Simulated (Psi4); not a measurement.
## Run report: BHF₂, energy and gradient calculation

System: BHF₂, SMILES FBF.
Method: PBE0/def2-TZVPP, RKS (Psi4 1.11).

The geometry comes from this level: PBE0-D4/def2-TZVP.

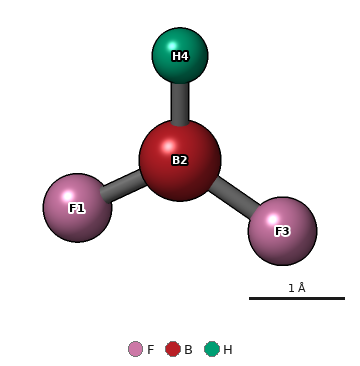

Fig. 1: The structure as given in the input (ball-and-stick view, seen at a tilt; atoms are numbered from 1 in the order of the input). Bond lengths as drawn: B–F 1.31 Å and B–H 1.19 Å.

Input file (job.py)
```python
import psi4

psi4.set_memory('1600 MB')
psi4.set_num_threads(1)
psi4.core.set_output_file('bf2h.out', False)

geom = psi4.geometry("""
F      1.154300     0.456900    -0.361900
B     -0.001900    -0.031000     0.025200
F     -1.095400     0.528700    -0.438900
H     -0.057000    -0.954600     0.775600
units angstrom
symmetry c1
""")

psi4.set_options(dict(basis='def2-TZVPP', scf_type='df', diis_max_vecs=4))

e_tot, wfn = psi4.gradient('PBE0', return_wfn=True)
print('gradient / Eh bohr^-1')
print(e_tot.np.round(6))
print(f'energy = {wfn.energy():.10f} Eh')
```

Hardware: 1 thread of Intel Xeon (Granite Rapids), 128 GiB of memory available, shared host.

Run as:
```bash
python job.py
```

What the program printed
```
gradient() will perform analytic gradient computation.

   => Loading Basis Set <=

    Name: DEF2-TZVPP
    Role: ORBITAL
    Keyword: BASIS

         ---------------------------------------------------------
                                   SCF
                              RKS Reference
                        1 Threads,   1525 MiB Core
         ---------------------------------------------------------

  ==> Geometry <==

    Molecular point group: c1
    Full point group: C1

    Geometry (in Angstrom), charge = 0, multiplicity = 1:

       Center              X                  Y                   Z               Mass
    ------------   -----------------  -----------------  -----------------  -----------------
         F            1.133492954853     0.108567733864    -0.078882533438    18.998403162730
         B           -0.022707045147    -0.379332266136     0.308217466562    11.009305360000
         F           -1.116207045147     0.180367733864    -0.155882533438    18.998403162730
         H           -0.077807045147    -1.302932266136     1.058617466562     1.007825032230

  Running in c1 symmetry.

  Rotational constants: A =      2.47849  B =      0.34987  C =      0.30659 [cm^-1]
  Rotational constants: A =  74303.28521  B =  10488.92031  C =   9191.42547 [MHz]
  Nuclear repulsion =   61.888554759542060

  Charge       = 0
  Multiplicity = 1
  Electrons    = 24
  Nalpha       = 12
  Nbeta        = 12

  ==> Algorithm <==

  SCF Algorithm Type is DF.
  DIIS enabled.
  MOM disabled.
  Fractional occupation disabled.
  Guess Type is SAD.
  Energy threshold   = 1.00e-08
  Density threshold  = 1.00e-08
  Integral threshold = 1.00e-12

  ==> Primary Basis <==

  Basis Set: DEF2-TZVPP
    Blend: DEF2-TZVPP
    Number of shells: 39
    Number of basis functions: 107
    Number of Cartesian functions: 123
    Spherical Harmonics?: true
    Max angular momentum: 3

  ==> DFT Potential <==

   => LibXC <=

    Version 7.1.2

   => Composite Functional: PBE0 <=

    PBE0 Hyb-GGA Exchange-Correlation Functional

    Deriv               =              1
    GGA                 =           TRUE
    Meta                =          FALSE

    Exchange Hybrid     =           TRUE
    MP2 Hybrid          =          FALSE

   => Exchange Functionals <=

    0.7500   Perdew, Burke & Ernzerhof

   => Exact (HF) Exchange <=

    0.2500               HF

   => Correlation Functionals <=

    1.0000   Perdew, Burke & Ernzerhof

   => LibXC Density Thresholds  <==

    XC_HYB_GGA_XC_PBEH:  1.00E-15

   => Molecular Quadrature <=

    Radial Scheme          =       TREUTLER
    Pruning Scheme         =           NONE
    Nuclear Scheme         =       TREUTLER

    Blocking Scheme        =         OCTREE
    BS radius alpha        =              1
    Pruning alpha          =              1
    Radial Points          =             75
    Spherical Points       =            302
    Total Points           =          88050
    Total Blocks           =            702
    Max Points             =            256
    Max Functions          =            105
    Weights Tolerance      =       1.00E-15

   => Loading Basis Set <=

    Name: (DEF2-TZVPP AUX)
    Role: JKFIT
    Keyword: DF_BASIS_SCF

  ==> Integral Setup <==

  DFHelper Memory: AOs need 0.024 GiB; user supplied 0.893 GiB.
  SCF_SUBTYPE=INCORE selected. In-core MEM_DF algorithm will be used.
  Using in-core AOs.

  ==> MemDFJK: Density-Fitted J/K Matrices <==

    J tasked:                   Yes
    K tasked:                   Yes
    wK tasked:                   No
    Memory [MiB]:               914
    Algorithm:                 Core
    Schwarz Cutoff:           1E-12
    Mask sparsity (%):       0.8036
    Fitting Condition:        1E-10

   => Auxiliary Basis Set <=

  Basis Set: (DEF2-TZVPP AUX)
    Blend: DEF2-UNIVERSAL-JKFIT
    Number of shells: 81
    Number of basis functions: 247
    Number of Cartesian functions: 295
    Spherical Harmonics?: true
    Max angular momentum: 4

  Cached 100.0% of DFT collocation blocks in 0.224 [GiB].

  Minimum eigenvalue in the overlap matrix is 9.7249836309E-04.
  Reciprocal condition number of the overlap matrix is 1.7505930405E-04.
    Using symmetric orthogonalization.

  ==> Pre-Iterations <==

  SCF Guess: Superposition of Atomic Densities via on-the-fly atomic UHF (no occupation information).

   -------------------------
    Irrep   Nso     Nmo
   -------------------------
     A        107     107
   -------------------------
    Total     107     107
   -------------------------

  ==> Iterations <==

                           Total Energy        Delta E     RMS |[F,P]|

   @DF-RKS iter SAD:  -224.52010800075854   -2.24520e+02   0.00000e+00
   @DF-RKS iter   1:  -225.05660431555145   -5.36496e-01   4.35899e-03 DIIS/ADIIS
   @DF-RKS iter   2:  -225.02253847795185    3.40658e-02   5.63467e-03 DIIS/ADIIS
   @DF-RKS iter   3:  -225.11979451219423   -9.72560e-02   4.76928e-04 DIIS/ADIIS
   @DF-RKS iter   4:  -225.12083913070666   -1.04462e-03   5.48055e-05 DIIS
   @DF-RKS iter   5:  -225.12085119033966   -1.20596e-05   8.76765e-06 DIIS
   @DF-RKS iter   6:  -225.12085151687029   -3.26531e-07   6.74740e-07 DIIS
   @DF-RKS iter   7:  -225.12085151820523   -1.33494e-09   4.05403e-07 DIIS
   @DF-RKS iter   8:  -225.12085151860742   -4.02196e-10   1.68321e-07 DIIS
   @DF-RKS iter   9:  -225.12085151869579   -8.83631e-11   3.39232e-08 DIIS
   @DF-RKS iter  10:  -225.12085151869971   -3.92220e-12   8.01916e-09 DIIS
  Energy and wave function converged.

  ==> Post-Iterations <==

   Electrons on quadrature grid:
      Ntotal   =   24.0000110905 ; deviation = 1.109e-05

    Orbital Energies [Eh]
    ---------------------

    Doubly Occupied:

       1A    -24.796993     2A    -24.796957     3A     -6.890795
       4A     -1.283503     5A     -1.254440     6A     -0.613619
       7A     -0.563097     8A     -0.540419     9A     -0.520405
      10A     -0.467393    11A     -0.451641    12A     -0.398975

    Virtual:

      13A     -0.011631    14A      0.052118    15A      0.085498
      16A      0.091383    17A      0.143138    18A      0.175332
      19A      0.317858    20A      0.321170    21A      0.416900
      22A      0.433249    23A      0.443736    24A      0.488939
      25A      0.523144    26A      0.603299    27A      0.625878
      28A      0.634884    29A      0.672838    30A      0.680458
      31A      0.719706    32A      0.760342    33A      0.782881
      34A      0.823618    35A      0.890021    36A      0.901130
      37A      0.927697    38A      1.080406    39A      1.200364
      40A      1.247875    41A      1.366292    42A      1.601642
      43A      1.667638    44A      1.706007    45A      1.722138
      46A      1.758289    47A      1.805706    48A      1.844278
      49A      1.929623    50A      1.987624    51A      2.071591
      52A      2.097206    53A      2.196450    54A      2.259238
      55A      2.308903    56A      2.362731    57A      2.429975
      58A      2.662734    59A      2.701281    60A      2.737839
      61A      2.802070    62A      2.853919    63A      2.928341
      64A      3.157392    65A      3.369116    66A      3.416495
      67A      3.421857    68A      3.610143    69A      3.615233
      70A      3.710949    71A      3.852322    72A      3.855014
      73A      3.956092    74A      4.136337    75A      4.232517
      76A      4.258778    77A      4.282267    78A      4.451524
      79A      4.750104    80A      5.061316    81A      6.843497
      82A      6.846487    83A      6.864996    84A      6.870334
      85A      6.904765    86A      6.978629    87A      7.002245
      88A      7.035191    89A      7.103832    90A      7.125382
      91A      7.164210    92A      7.169235    93A      7.365367
      94A      7.452134    95A      8.306174    96A      8.396469
      97A      8.432295    98A      8.451720    99A      8.738641
     100A      8.818044   101A      8.867415   102A      8.915675
     103A      8.970776   104A      9.156821   105A     15.876775
     106A     57.101950   107A     57.303603

    Final Occupation by Irrep:
              A
    DOCC [    12 ]
    NA   [    12 ]
    NB   [    12 ]

  @DF-RKS Final Energy:  -225.12085151869971

   => Energetics <=

    Nuclear Repulsion Energy =             61.8885547595420604
    One-Electron Energy =                -435.2529542039161470
    Two-Electron Energy =                 167.3390901918164104
    DFT Exchange-Correlation Energy =     -19.0955422661420222
    Empirical Dispersion Energy =           0.0000000000000000
    VV10 Nonlocal Energy =                  0.0000000000000000
    Total Energy =                       -225.1208515186997090

Computation Completed

Properties will be evaluated at   0.000000,   0.000000,   0.000000 [a0]

Properties computed using the SCF density matrix

 Multipole Moments:

 ------------------------------------------------------------------------------------
     Multipole            Electronic (a.u.)      Nuclear  (a.u.)        Total (a.u.)
 ------------------------------------------------------------------------------------

 L = 1.  Multiply by 2.5417464519 to convert [e a0] to [Debye]
 Dipole X            :          0.0511533           -0.0675938           -0.0164404
 Dipole Y            :          0.8607714           -1.1322755           -0.2715041
 Dipole Z            :         -0.6993390            0.9199550            0.2206160
 Magnitude           :                                                    0.3502230

 ------------------------------------------------------------------------------------

	total time  =          3 seconds =       0.05 minutes

         ------------------------------------------------------------
                                   SCF GRAD
         ------------------------------------------------------------

  ==> Geometry <==

    Molecular point group: c1
    Full point group: C1

    Geometry (in Angstrom), charge = 0, multiplicity = 1:

       Center              X                  Y                   Z               Mass
    ------------   -----------------  -----------------  -----------------  -----------------
         F            1.133492954853     0.108567733864    -0.078882533438    18.998403162730
         B           -0.022707045147    -0.379332266136     0.308217466562    11.009305360000
         F           -1.116207045147     0.180367733864    -0.155882533438    18.998403162730
         H           -0.077807045147    -1.302932266136     1.058617466562     1.007825032230

  Nuclear repulsion =   61.888554759542060

  ==> Basis Set <==

  Basis Set: DEF2-TZVPP
    Blend: DEF2-TZVPP
    Number of shells: 39
    Number of basis functions: 107
    Number of Cartesian functions: 123
    Spherical Harmonics?: true
    Max angular momentum: 3

  ==> DFJKGrad: Density-Fitted SCF Gradients <==

    Gradient:                    1
    J tasked:                  Yes
    K tasked:                  Yes
    wK tasked:                  No
    Integrals threads:           1
    Memory [MiB]:             1144
    Schwarz Cutoff:          1E-12
    Fitting Condition:       1E-10

   => Auxiliary Basis Set <=

  Basis Set: (DEF2-TZVPP AUX)
    Blend: DEF2-UNIVERSAL-JKFIT
    Number of shells: 81
    Number of basis functions: 247
    Number of Cartesian functions: 295
    Spherical Harmonics?: true
    Max angular momentum: 4

  ==> DFT Potential <==

   => LibXC <=

    Version 7.1.2

   => Composite Functional: PBE0 <=

    PBE0 Hyb-GGA Exchange-Correlation Functional

    Deriv               =              1
    GGA                 =           TRUE
    Meta                =          FALSE

    Exchange Hybrid     =           TRUE
    MP2 Hybrid          =          FALSE

   => Exchange Functionals <=

    0.7500   Perdew, Burke & Ernzerhof

   => Exact (HF) Exchange <=

    0.2500               HF

   => Correlation Functionals <=

    1.0000   Perdew, Burke & Ernzerhof

   => LibXC Density Thresholds  <==

    XC_HYB_GGA_XC_PBEH:  1.00E-15

   => Molecular Quadrature <=

    Radial Scheme          =       TREUTLER
    Pruning Scheme         =           NONE
    Nuclear Scheme         =       TREUTLER

    Blocking Scheme        =         OCTREE
    BS radius alpha        =              1
    Pruning alpha          =              1
    Radial Points          =             75
    Spherical Points       =            302
    Total Points           =          88050
    Total Blocks           =            702
    Max Points             =            256
    Max Functions          =            105
    Weights Tolerance      =       1.00E-15

  -Total Gradient:
     Atom            X                  Y                   Z
    ------   -----------------  -----------------  -----------------
       1        0.000234517639    -0.000103835260     0.000084857759
       2       -0.000060060973     0.000297046062    -0.000237373500
       3       -0.000174751320    -0.000121482251     0.000095816600
       4       -0.000017551942    -0.000364168357     0.000294243533

	total time  =          0 seconds =       0.00 minutes
```

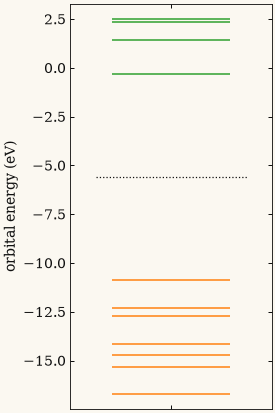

Fig. 2: Orbital energies near the frontier; the dotted line parts filled from empty levels, and levels within 0.02 eV of each other stand side by side. Highest filled −10.86 eV, lowest empty −0.32 eV, 10.54 eV apart.

Results in brief

- outcome: converged
- total energy: −225.120852 hartree
- basis functions: 107
- largest force: 0.024 eV/Å
- HOMO: −10.86 eV
- LUMO: −0.32 eV
- dipole moment: 0.89 D
- wall time: 4.2 s
- peak memory: 0.45 GiB
